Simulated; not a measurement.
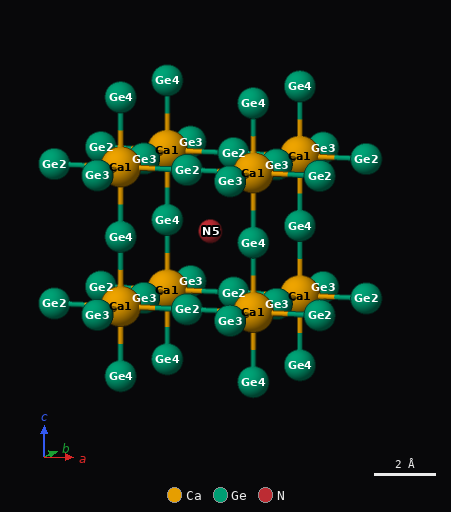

Starting structure of crystalline CaGe3N (a generated structure, set up in Pm-3m) (coarse preliminary run). A ball-and-stick model of the cell of the calculation, seen slightly off an axis.

Level of theory: DFT PBE, scalar-relativistic, plane waves, PAW.

Input file:
```yaml
crystal:
  lattice:
    - [4.63725533, 0.0, 0.0]
    - [0.0, 4.63725533, 0.0]
    - [0.0, 0.0, 4.63725533]
  atoms:
    - { symbol: Ca, position: [0.0, 0.0, 0.0] }
    - { symbol: Ge, position: [0.5, 0.0, 0.0] }
    - { symbol: Ge, position: [0.0, 0.5, 0.0] }
    - { symbol: Ge, position: [0.0, 0.0, 0.5] }
    - { symbol: "N", position: [0.5, 0.5, 0.5] }
basis:
  ecutwfc: 420
kpoints:
  mp_grid: { grid: [4, 4, 4] }
hamiltonian:
  xc: pbe
scf:
  occupations: { method: gaussian, width: 0.1 }
  lower_state_search: "off"
output:
  forces: true
  stress: true
  eigenvalues: true
relax:
  adjacent_minimum: "off"
  f_tol: 0.04
  max_steps: 70
  cell: { stress_tol: 0.4 }
```

Launched with:
```bash
dft run input.yaml --threads 1 --pin off --max-ram 2560MiB --backend cpu --events-out ev --progress --plain --runs-dir out
```

Q: What does the optimiser find from here?

A: After 5 accepted moves (7 points after the start) the energy has fallen by 535 meV per atom. All forces vanish by symmetry, so only the cell relaxes. The pressure goes from 20.71 to −0.10 GPa. The SCF was repeated twice at an unchanged geometry on a basis and grid sized afresh for the cell, which shifted the energy by 39.2 meV per atom at most. No atom moves by more than 0.005 Å relative to the cell. The drawn cell changes as follows: a = b = c 4.637 → 5.421 Å (+16.9 %); the volume changes by +59.8 %. Among the contacts that change: Ca1–Ge2 2.319 → 2.711 Å. The space group stays Pm-3m (No. 221). Cost: 30 s on 1 thread of Intel(R) Xeon(R) Processor @ 2.70GHz, with other jobs on the host, peak memory 0.44 GiB.

History of the run:

```
step  E − E(0), meV/atom  pressure, GPa  volume, Å³/atom                      note
   0                0.00          20.71           19.944                          
   1             -294.15          11.02           23.005                          
   2             -445.20           4.05           26.365                          
   3             -476.63           0.33           28.798                          
   4             -515.81           2.28           28.798  same geometry, new basis
   5             -531.01           0.87           30.466                          
   6             -533.05          -0.10           31.862                          
   7             -535.09          -0.10           31.862  same geometry, new basis
```

Final geometry:

```
CELL_PARAMETERS angstrom
5.42105 0.00000 0.00000
0.00000 5.42105 0.00000
0.00000 0.00000 5.42105
ATOMIC_POSITIONS crystal
Ca 0.00000 0.00000 0.00000
Ge 0.50000 0.00000 0.00000
Ge 0.00000 0.50000 0.00000
Ge 0.00000 0.00000 0.50000
N 0.50000 0.50000 0.50000
```

The end point in the same view:

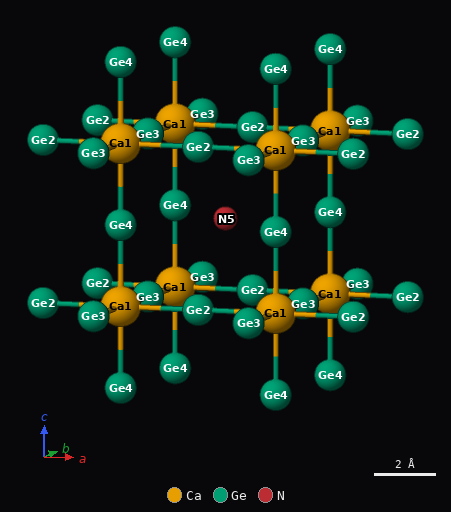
